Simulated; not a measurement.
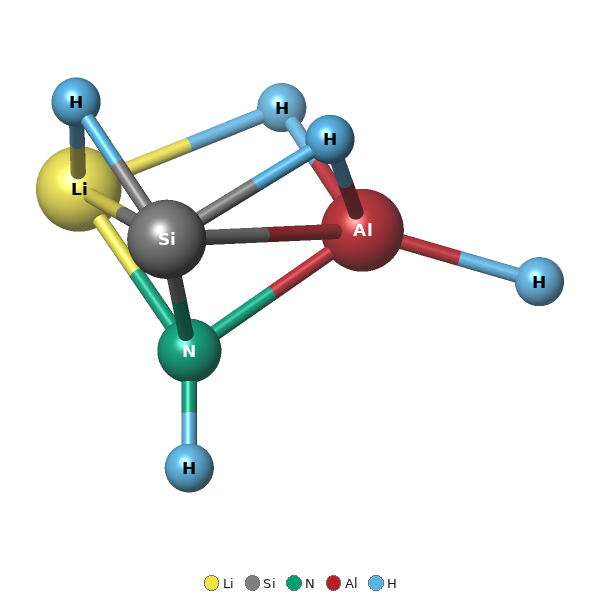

The geometry was computed by an optimisation with PBE0-D4/def2-TZVP. No frequency run is at hand to confirm it as a minimum. Properties computed with RKS PBE0-D4/def2-TZVP.

Computed properties:

The species is AlH₅LiNSi.
- dipole moment: 4.16 D
- dispersion correction: −16.0 kJ/mol

Time and hardware: the PBE0-D4/def2-TZVP run behind this (9 atoms in its input) needed 61 s of wall time on 2 threads of Arm Neoverse V1. The host was shared, and the program was a development build.
